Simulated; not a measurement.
# MgNH2Cl (SMILES [NH2][Mg][Cl]): r2SCAN0/def2-SVPD

Aim: the electronic atomisation energy of MgNH2Cl at r2SCAN0/def2-SVPD, from 5 runs. 

The calculation is run with an electronic-structure code.

78 further runs of the same task are left out: 78 set aside as unsound or not needed. Runs told in other sessions of the task aren't counted.

## 1. The system as given

The species is MgNH2Cl (5 atoms), meant as a singlet with charge 0. SMILES: `[NH2][Mg][Cl]`. The coordinates come from a PBE0-D4/def2-TZVP relaxation.

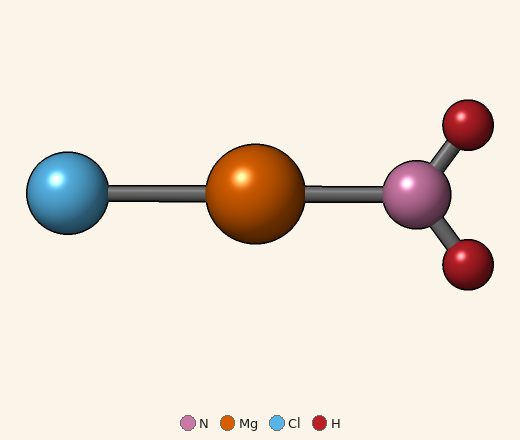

The structure, seen from a chosen angle (nitrogen pink, magnesium orange, chlorine blue, hydrogen red).

## 2. A single-point energy at r2SCAN0/def2-SVPD

The input, molecule.yaml:

```yaml
crystal:
  periodic: [false, false, false]
  atoms:
    - {symbol: N, position_ang: [-0.617700, 0.544600, -0.444600]}
    - {symbol: Mg, position_ang: [0.624500, -0.561800, 0.418000]}
    - {symbol: Cl, position_ang: [2.072300, -1.850800, 1.423300]}
    - {symbol: H, position_ang: [-0.787700, 1.519100, -0.248100]}
    - {symbol: H, position_ang: [-1.241500, 0.275300, -1.190000]}
basis:
  gaussian:
    orbitals: def2-SVPD
hamiltonian:
  xc: {name: r2SCAN0}
accuracy: high
output:
  orbitals: {seedname: orbitals}
```

Command:

```
$ dft run molecule.yaml --threads 1 --pin off --max-ram 2610MiB --events-out events.jsonl --progress --plain --runs-dir runs
```

Output:

```text
Warning: RAYON_NUM_THREADS=1 ignored (pool sized by the plan → 1); use --threads N
Functional definition: r2SCAN0
  name "r2SCAN0"
  parameter a = 0.25
  parameter k0 = 0.174
  parameter k1 = 0.065
  parameter a1 = 4.9479
  exchange = (1 - a)*r2scan_x(k0 = k0, k1 = k1, a1 = a1) + a*exact_x
  correlation = r2scan_c
1539 factors; integrals over basis functions are off by at most 3.7e-9 eV
mean field evaluation 1: about -19475.9738 eV, gradient 5.7e1 eV
mean field evaluation 2: about -19462.7786 eV, gradient 8.7e1 eV
mean field evaluation 4: about -19482.7987 eV, gradient 4.0e0 eV
mean field evaluation 8: about -19482.9328 eV, gradient 1.4e-1 eV
mean field evaluation 16: about -19482.9329 eV, gradient 2.8e-6 eV
mean field -19482.93288362 eV, -715.9845774669 hartree, gradient 2.3e-8 eV, S^2 0.000000; 0 other end points of the search recorded, 0 dependent functions left out
reference -19482.93288501 eV, -715.9845775178 hartree; 19, 19 occupied and 65, 65 virtual orbitals, 1539 factors
Total energy: -19482.93288501 eV, -715.9845775178 hartree
```

Run time: 12 s. Hardware: 1 thread of Arm Neoverse V1, shared host; peak memory 0.29 GiB.

## 3. The Cl atom, same level

The input, in.yaml:

```yaml
crystal:
  periodic: [false, false, false]
  atoms:
    - {symbol: Cl, position_ang: [0.000000, 0.000000, 0.000000]}
basis:
  gaussian: {orbitals: def2-SVPD}
magnetization: {spin_polarized: true, initial_magnetization: 1}
hamiltonian: {xc: {name: r2SCAN0}}
accuracy: high
```

Run the same way, it converges to -459.96676 Eh (log not shown).

## 4. The H atom

The input, input.yaml:

```yaml
crystal:
  periodic: [false, false, false]
  atoms:
    - {symbol: H, position_ang: [0.000000, 0.000000, 0.000000]}
basis:
  gaussian: {orbitals: def2-SVPD}
magnetization: {spin_polarized: true, initial_magnetization: 1}
hamiltonian: {xc: {name: r2SCAN0}}
accuracy: high
```

Run the same way, it converges to -0.49923 Eh (log not shown).

## 5. The Mg atom, same level

The input, molecule.yaml:

```yaml
crystal:
  periodic: [false, false, false]
  atoms:
    - symbol: Mg
      position_ang: [0.000000, 0.000000, 0.000000]
basis:
  gaussian: {orbitals: def2-SVPD}
hamiltonian: {xc: {name: r2SCAN0}}
accuracy: high
```

Command:

```
$ dft run molecule.yaml --threads 1 --pin off --max-ram 2610MiB --events-out events.jsonl --progress --plain --runs-dir runs
```

Output:

```text
Warning: RAYON_NUM_THREADS=1 ignored (pool sized by the plan → 1); use --threads N
[... 8 set-up lines as earlier in the session ...]
155 factors; integrals over basis functions are off by at most 2.5e-9 eV
mean field evaluation 1: about -5441.1486 eV, gradient 2.3e-1 eV
mean field evaluation 2: about -5441.1484 eV, gradient 2.2e-1 eV
mean field evaluation 4: about -5441.1488 eV, gradient 5.1e-3 eV
mean field evaluation 8: about -5441.1488 eV, gradient 6.1e-7 eV
mean field -5441.14875335 eV, -199.9585285425 hartree, gradient 3.8e-8 eV, S^2 0.000000; 0 other end points of the search recorded, 0 dependent functions left out
reference -5441.14875379 eV, -199.9585285587 hartree; 6, 6 occupied and 15, 15 virtual orbitals, 155 factors
Total energy: -5441.14875379 eV, -199.9585285587 hartree
```

Wall time 1.5 s (1 thread of Arm Neoverse V1, shared host); peak memory 0.11 GiB.

## 6. The N atom at the same level

The input, run.yaml:

```yaml
crystal:
  periodic: [false, false, false]
  atoms:
    - symbol: N
      position_ang: [0.000000, 0.000000, 0.000000]
basis:
  gaussian:
    orbitals: def2-SVPD
magnetization:
  spin_polarized: true
  initial_magnetization: 3
hamiltonian:
  xc: {name: r2SCAN0}
accuracy: high
```

Run the same way, it converges to -54.51675 Eh (log not shown).

## 7. Outcome

At r2SCAN0/def2-SVPD:

| quantity | value |
| --- | --- |
| molecule: total energy | -715.98458 Eh |
| molecule: HOMO energy | -6.91 eV |
| molecule: LUMO energy | -0.96 eV |
| molecule: HOMO–LUMO gap | 5.95 eV |
| Cl atom: total energy | -459.96676 Eh |
| Cl atom: ⟨S²⟩ | 0.754 |
| H atom: total energy | -0.49923 Eh |
| H atom: ⟨S²⟩ | 0.750 |
| Mg atom: total energy | -199.95853 Eh |
| N atom: total energy | -54.51675 Eh |
| N atom: ⟨S²⟩ | 3.756 |
| electronic atomisation energy | 14.805 eV |

**Reading.** Taking the molecule apart into free atoms costs 14.81 eV (1429 kJ/mol), before zero-point energy and without spin-orbit coupling.
